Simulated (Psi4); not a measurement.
# Run report: GeHOF, property calculation

GeHOF, SMILES [OH][Ge][F], set up with SCAN0/aug-cc-pVDZ-DK, RKS, sfX2C, C-PCM solvent chloroform (Psi4 1.11).

The geometry comes from this level: PBE0-D4/def2-TZVP.

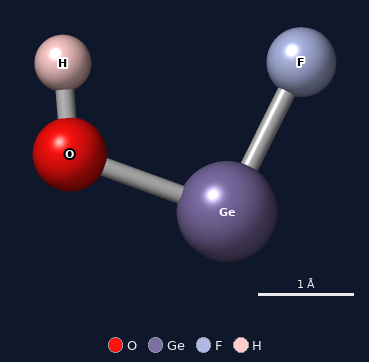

Fig. 1: The structure as given in the input (ball-and-stick view, seen on its broad side). Sticks mark near contacts.

Outcome:

```tsv
quantity	value
outcome	refused by the program
hardware	1 thread of Intel Xeon (Sapphire Rapids), 16 GiB of memory available, shared host
```

What went wrong:

Some settings of this run were drawn to be unusual or wrong (method set to pbe1pbe (from SCAN0)). The program refused the input: “psi4.driver.p4util.exceptions.MissingMethodError: Method=pbe1pbe is not available for any derivative level.”

Input file (fgeho.py):
```python
import psi4

psi4.set_memory('1600 MB')
psi4.set_num_threads(1)
psi4.core.set_output_file('psi4.out', False)

mol = psi4.geometry("""
0 1
O     -0.819700     0.539200    -0.381100
Ge    -0.389900    -0.693000     0.815800
F      1.336900    -0.758800     0.447800
H     -0.071800     0.852400    -0.902700
units angstrom
symmetry c1
""")

psi4.set_options({
    'basis': 'aug-cc-pVDZ-DK',
    'scf_type': 'pk',
    'relativistic': 'x2c',
    'pcm': True,
})
psi4.pcm_helper("""
  Units = Angstrom
  Medium {
    SolverType = CPCM
    Solvent = Chloroform
  }
  Cavity {
    Type = GePol
    RadiiSet = UFF
    Scaling = False
    Area = 0.4
    Mode = Implicit
  }
""")

result, w = psi4.energy("PBE1PBE", return_wfn=True)
psi4.oeprop(w, "NO_OCCUPATIONS", "MULLIKEN_CHARGES", "MBIS_CHARGES", "MAYER_INDICES", "DIPOLE", title="PBE1PBE")
print('E =', round(result, 9))
```

Run as:
```bash
python fgeho.py
```

Standard output:
```
Traceback (most recent call last):
  [frames left out]
psi4.driver.p4util.exceptions.MissingMethodError: Method=pbe1pbe is not available for any derivative level.
```

The Psi4 run behind this (4 atoms in its input) lasted 1.5 s of wall time on one thread of Intel Xeon Platinum 8488C (Sapphire Rapids). The machine was shared with other jobs.
